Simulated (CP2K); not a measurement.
# Core excitations of butanone at the C K edge

The C K edge of one free molecule of butanone (C₄H₈O), computed by linear-response time-dependent DFT in CP2K (PBE with 45 % exact exchange, aug-cc-pVDZ basis) at a relaxed geometry; the core level is corrected by the GW2X method. Each line is drawn as a Gaussian of 0.4 eV full width. Dashed lines mark the ionisation thresholds.

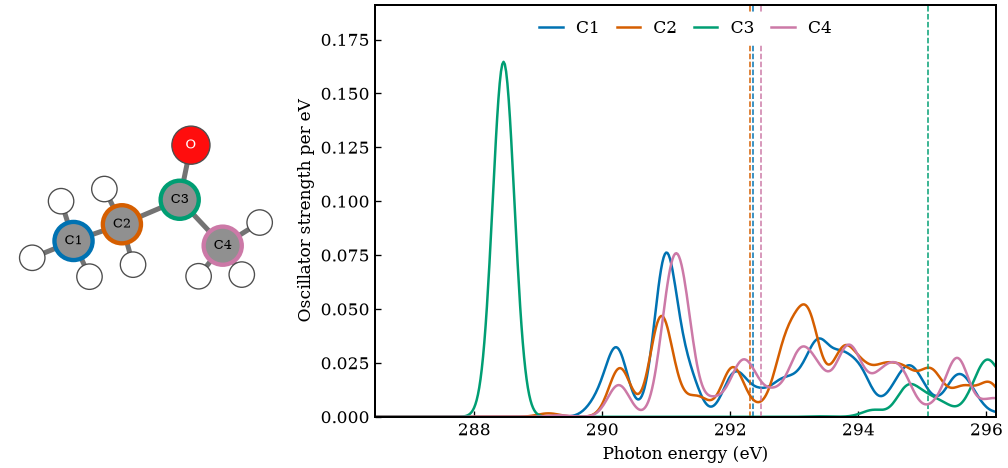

The first maxima lie at 288.5 eV for C3 (bonded to two C and O), 290.2 eV for C1 (bonded to C and three H), 290.3 eV, a weak one, for C4 (bonded to C and three H) and 290.3 eV for C2 (bonded to two C and two H). The level of C3 is the deepest: its ionisation energy, 295.1 eV, exceeds that of C2 by 2.8 eV. Against measured spectra such C 1s lines come out up to 2.5 eV too high, by how much varies from molecule to molecule. Vibrations aren't included. Above the threshold the continuum is cut into single lines by the finite basis, so their positions mean little.

Run time: 31 s on 2 threads of Arm Neoverse V2, shared host (CP2K, core-level spectrum, PBEh(45%), all-electron, C4H8O, 13 atoms, basis aug-cc-pVDZ).
